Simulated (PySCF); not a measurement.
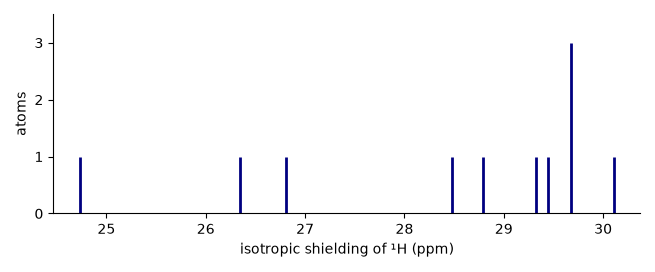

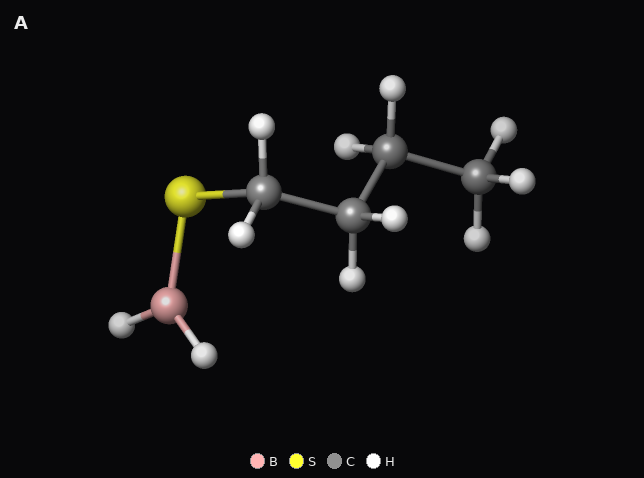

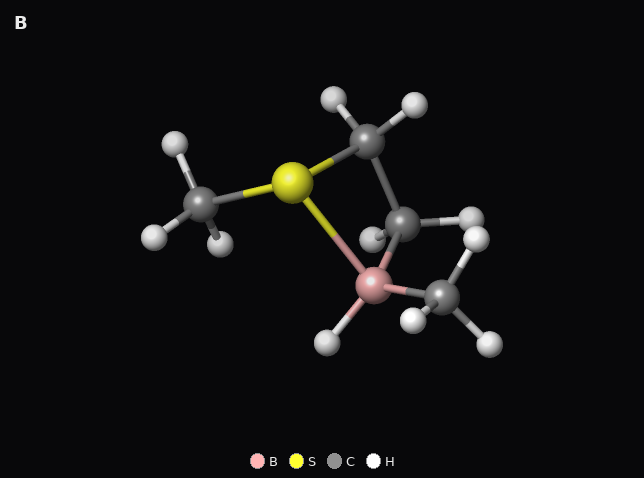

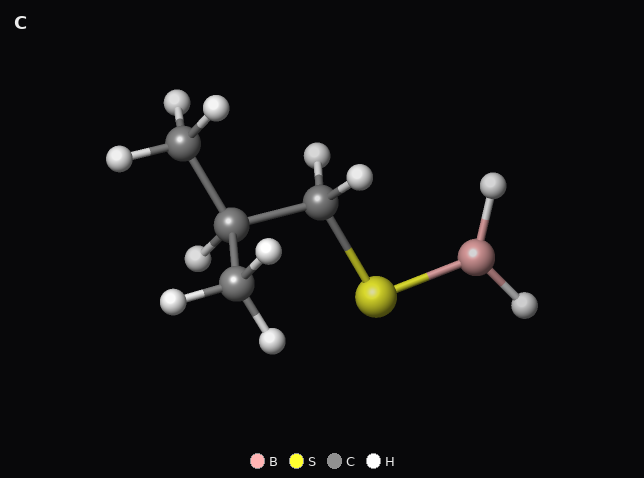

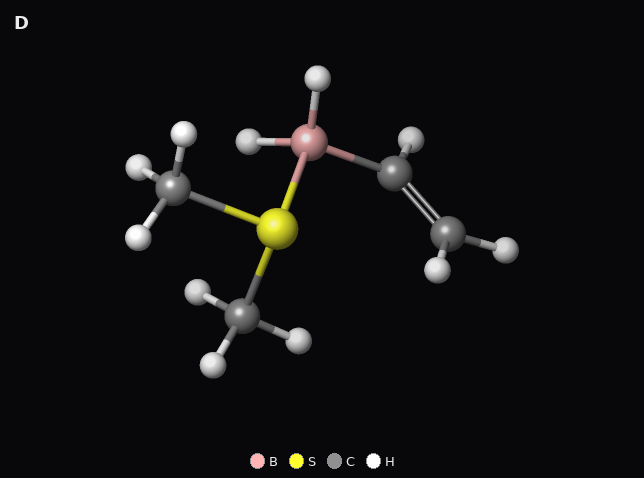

The sticks are computed shieldings of one of the molecules, for one fixed geometry (GFN2-xTB) with near-equal lines merged to their mean. Low shielding means a high chemical shift. Method: GIAO PBE0/pcSseg-1 NMR shielding, non-relativistic, gas phase (PySCF 2.14.0).

Question: Match the spectrum to a structure.

Answer: D, `C=C[BH2-][S+](C)C`. Its 11 H atoms give lines at 24.73, 26.34, 26.81, 28.48, 28.79, 29.33, 29.45, 29.68 (3 atoms), 30.11 ppm.

The geometry is semi-empirical. Around B such bond lengths and angles can be off by a tenth of an ångström or more and by several degrees, and values that hang on the shape move with them.

Run times: 4 timed runs behind this (PBE0/pcSseg-1 NMR shielding; inputs of 17 atoms) took 49 to 66 s of wall time each, on one thread of AMD EPYC. The hosts were shared, so the times are rough.
